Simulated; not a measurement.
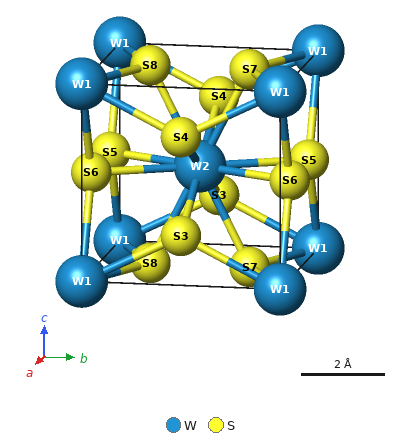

**Figure 1.** The structure (ball-and-stick view of the cell of the calculation, seen slightly off an axis; atoms are numbered from 1 in the order of the input).

Single-point calculation of WS3

- system: WS3 (Pm-3n, 8 atoms in the cell)
- method: DFT, RPBE, plane waves, PAW, no spin polarisation

The structure was made by swapping elements on the sites of another compound; it need not be a known phase. Figures and captions count atoms from 1; the log counts them from 0 in places.

### Input file
```yaml
crystal:
  lattice:
    - [4.9149792465, 0.0, 0.0]
    - [0.0, 4.9149792465, 0.0]
    - [0.0, 0.0, 4.9149792465]
  atoms:
    - { symbol: W, position: [0.0, 0.0, 0.0] }
    - { symbol: W, position: [0.5, 0.5, 0.5] }
    - { symbol: S, position: [0.0, 0.5, 0.25] }
    - { symbol: S, position: [0.0, 0.5, 0.75] }
    - { symbol: S, position: [0.25, 0.0, 0.5] }
    - { symbol: S, position: [0.75, 0.0, 0.5] }
    - { symbol: S, position: [0.5, 0.75, 0.0] }
    - { symbol: S, position: [0.5, 0.25, 0.0] }
kpoints:
  mp_grid: { grid: [8, 8, 8] }
hamiltonian:
  xc: rpbe
scf:
  occupations: { method: gaussian, width: 0.1 }
output:
  forces: true
  eigenvalues: true
  stress: true
```

Run as:
```bash
dft run input.yaml --threads 1 --pin off --max-ram 2560MiB --backend cpu --events-out ev --progress --plain --runs-dir out
```

### Log
```
Engine: dft, x86_64-unknown-linux-gnu
Pseudopotentials: kind: paw
Pseudopotential: W, paw, valence charge 14, recommended cutoff 420 eV (normal), W.paw
Pseudopotential: S, paw, valence charge 6, recommended cutoff 420 eV (normal), S.paw
Functional definition: RPBE
  parameter kappa = 0.804
  parameter beta = 0.06672455060314922
  exchange = rpbe_x(kappa = kappa, mu = beta*pi^2/3)
  correlation = pbe_c(beta = beta)
Crystal: 8 atoms, lattice volume = 118.731 Å³
Basis set: ecut = 420 eV, 2325 PW (Γ), exchange–correlation on 72×72×72 points (8 copies of the dense FFT grid, shifted against one another)
Bands: 40, of which v1, the nominal top of the filled ones, is band 32 counted from 1 (31 counted from 0)
Symmetry: 48 space group operations
Space group: Pm-3n (ITA 223), of the structure as read, at distance tolerance 4.9e-5 Å
k-points: 35 of 512
Non-local potential: W, projectors of the file, l = 0: 3, l = 1: 2, l = 2: 2, l = 3: 1
Non-local potential: S, projectors of the file, l = 0: 2, l = 1: 2, l = 2: 2
PAW form: soft (Blöchl's): semilocal exchange-correlation on the pseudo side does not see the compensation charge
PAW frozen core: W, regenerated for the run's functional, and the local potential with it (the file was generated under x = pbe(κ = 0.804, μ = 0.2195149727645171), c = pbe(β = 0.06672455060314922))
PAW frozen core: S, regenerated for the run's functional, and the local potential with it (the file was generated under x = pbe(κ = 0.804, μ = 0.2195149727645171), c = pbe(β = 0.06672455060314922))
PAW one-centre angular grid: W, 590 points (default); XC on 64 Gauss nodes
PAW one-centre angular grid: S, 110 points (default); XC on 64 Gauss nodes
Initial density: superposition of atomic densities (neutral atoms: chi_scale 0, normalization atom), corrected by the library's trained network
Initial wavefunctions: pseudopotential atomic-orbital guess
Functional: x = rpbe, c = pbe(β = 0.06672455060314922)
SCF iter   1: F=—  HF=-26223.139036 eV  |F-HF|=—  |Δ(HF+E_count)|=         —  Δρ=1.27e-2  dr2=3.23e-1  ethr=1.77e-3  ⟨swp⟩=5.3  Hψ=5800  notcnv=0
preconditioner: auto → Kerker (q_TF=auto, 2.461 Å⁻¹)  [metal: Δε(μ)=0.003 eV  Ē_g=8.165 eV  σ=0.100 eV  W_gap=0.02  n_scr=26 (ndim 8)  ℏωp=23.6 eV  f_vac=0.000  D(μ)=5.10/eV (n_scr^D=32)]
SCF iter   2: F=—  HF=-26223.109736 eV  |F-HF|=—  |Δ(HF+E_count)|=   2.93e-2  Δρ=7.18e-3  dr2=1.05e-1  ethr=5.05e-4  ⟨swp⟩=1.0  Hψ=1681  notcnv=0
SCF iter   3: F=—  HF=-26223.098324 eV  |F-HF|=—  |Δ(HF+E_count)|=   1.14e-2  Δρ=5.60e-4  dr2=2.03e-4  ethr=1.64e-4  ⟨swp⟩=2.0  Hψ=1708  notcnv=0
SCF iter   4: F=—  HF=-26223.098415 eV  |F-HF|=—  |Δ(HF+E_count)|=   9.08e-5  Δρ=2.22e-4  dr2=1.29e-4  ethr=3.18e-7  ⟨swp⟩=2.0  Hψ=2470  notcnv=0
SCF iter   5: F=—  HF=-26223.098404 eV  |F-HF|=—  |Δ(HF+E_count)|=   1.09e-5  Δρ=4.44e-5  dr2=4.92e-6  ethr=2.01e-7  ⟨swp⟩=2.0  Hψ=1509  notcnv=0
SCF iter   6: F=—  HF=-26223.099175 eV  |F-HF|=—  |Δ(HF+E_count)|=   7.71e-4  Δρ=4.74e-6  dr2=3.34e-8  ethr=1.56e-10  ⟨swp⟩=8.2  Hψ=7362  notcnv=0
SCF iter   7: F=-26223.099175 eV  HF=-26223.099175 eV  |F-HF|=1.06e-10  |Δ(HF+E_count)|=   5.43e-9  Δρ=6.12e-7  dr2=3.68e-10  ethr=5.22e-11  ⟨swp⟩=2.4  Hψ=3905  notcnv=0
SCF 1 converged in 7 iterations: F = -26223.099175 eV  dr2 = 3.68e-10
  greatest PAW one-centre occupation: 0.999 electrons in one spin orbital (limit 2), on the W atom at site 0 (counted from 0), in its partial waves of l = 0
SCF converged after 7 iterations
Free energy (F): -26223.099175 eV
Harris-Foulkes:  -26223.099175 eV  (|F-HF|=1.06e-10)
Internal energy: -26223.074009 eV  (E = F + TS)
E sigma→0 (E₀):  -26223.086592 eV
Entropy (-TS):   -0.025166 eV (-3.146 meV/atom)
Fermi energy:    14.855335 eV
--- Per-component energies (eV) ---
  E_band       = -158.319179
  E_kinetic    = 1539.175531
  E_local      = -2033.984254  (includes V_loc(G=0)·N_el)
  E_nonlocal   = 174.057845
  E_hartree    = 719.981042
  E_xc         = -1116.814814
  E_vxc        = -1000.789584  (∫ρ·V_xc dr)
  E_paw        = -20770.584036  (= ΣΔE_a)
  E_vpaw       = -276.741118  (= ΣTr[D̂ρ^β])
  E_aug_tail   = -0.000140  (compensation charges beyond the density's cutoff)
  E_ewald      = -4734.650626
  E_core_change = -0.254558  (= ΣΔE_core)
  E_smearing   = -0.025166  (= −TS)
  E_closure    = 0.000000  (closes the sum)
  Σ components = -26223.099175   (vs F -26223.099175, Δ=0.00e0)
--- Forces (eV/Å), atoms counted from 1 ---
  atom   1  W      0.00000000    -0.00000000    -0.00000000
  atom   2  W      0.00000000    -0.00000000    -0.00000000
  atom   3  S      0.00000000     0.00000000    -0.00000000
  atom   4  S      0.00000000     0.00000000     0.00000000
  atom   5  S     -0.00000000    -0.00000000    -0.00000000
  atom   6  S      0.00000000    -0.00000000    -0.00000000
  atom   7  S      0.00000000     0.00000000     0.00000000
  atom   8  S     -0.00000000    -0.00000000     0.00000000
  max |Σ_I F_I| component: 3.59e-17 eV/Å
--- Stress (GPa, compression-positive) ---
        3.105948      -0.000000       0.000000
        0.000000       3.105948       0.000000
       -0.000000       0.000000       3.105948
  P = ⅓ Tr σ = 3.1059 GPa (31.059 kbar)
--- Band table (eV; the first three rows and the last of 35) ---
  k-point 0: bands = ["-60.6362", "-60.6360", "-24.8152", "-24.8152", "-24.8152", "-24.8058", "-24.8058", "-24.8058", "-3.0014", "-0.2482", "-0.2482", "2.5875", "2.5875", "2.5875", "6.3747", "6.3747", "6.9756", "7.8722", "7.8722", "7.8722", "9.0055", "9.0055", "9.0055", "11.5165", "11.5165", "11.5165", "11.9579", "11.9579", "11.9579", "14.8104", "14.8104", "15.6673", "15.6673", "16.8859", "16.9080", "17.0648", "17.0648", "17.0648", "17.7410", "17.7410"]
  k-point 1: bands = ["-60.6362", "-60.6360", "-24.8152", "-24.8148", "-24.8148", "-24.8064", "-24.8061", "-24.8061", "-2.9176", "-0.3716", "-0.1746", "2.3700", "2.5827", "2.5827", "6.2334", "6.4200", "7.2337", "7.6226", "7.6226", "8.3437", "9.0740", "9.3510", "9.3510", "11.3441", "11.3723", "11.5459", "11.5459", "12.0280", "12.0280", "14.8135", "15.0179", "15.4636", "15.6538", "16.5896", "16.6370", "16.6370", "17.0774", "17.2743", "17.3966", "17.3966"]
  k-point 2: bands = ["-60.6362", "-60.6360", "-24.8149", "-24.8137", "-24.8137", "-24.8082", "-24.8071", "-24.8071", "-2.6718", "-0.7241", "0.0421", "1.8939", "2.5712", "2.5712", "6.0088", "6.5136", "7.2553", "7.2553", "8.1059", "9.1648", "9.2762", "9.9439", "9.9439", "10.2906", "10.9988", "11.6274", "11.6274", "12.2746", "12.2746", "14.7084", "14.7675", "15.2104", "15.6220", "15.7581", "15.7581", "16.3666", "16.3820", "16.9404", "16.9404", "17.1277"]
  k-point 34: bands = ["-60.6361", "-60.6361", "-24.8124", "-24.8124", "-24.8124", "-24.8124", "-24.8124", "-24.8124", "0.1309", "0.1309", "0.1309", "0.1309", "0.1309", "0.1309", "6.1450", "6.1450", "10.4095", "10.4095", "10.4095", "10.4095", "10.9460", "10.9460", "10.9460", "10.9460", "10.9460", "10.9460", "11.2904", "11.2904", "11.2904", "11.2904", "11.2904", "11.2904", "15.5511", "15.5511", "15.5511", "15.5511", "15.5511", "15.5511", "17.4944", "17.4944"]
```

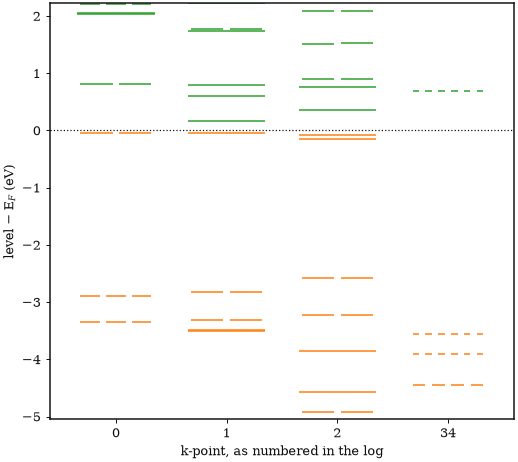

**Figure 2.** Kohn–Sham levels near the Fermi level (dotted) at the few k-points that the log prints; levels within 0.02 eV of each other stand side by side. The system is metallic on the full mesh.

### Results in brief

| quantity | value |
| --- | --- |
| outcome | converged |
| space group (tolerance 0.01 Å) | Pm-3n (223) |
| electrons treated | 64 |
| free energy | −26223.0992 eV |
| Fermi energy | 14.855 eV |
| gap on the k-point mesh | none (metallic) |
| pressure | 3.11 GPa |
| largest force (length of the vector) | under 0.001 eV/Å |
| hardware | 1 thread of Intel Xeon @ 2.90GHz (Ice Lake), 192 GiB of memory available, shared host |
| wall time | 9.8 s |
| peak memory | 0.48 GiB |

Settings chosen away from the usual ones: hamiltonian.xc set to rpbe (from r2scan); basis.ecutwfc removed. Spin–orbit coupling is left out, which matters for W.
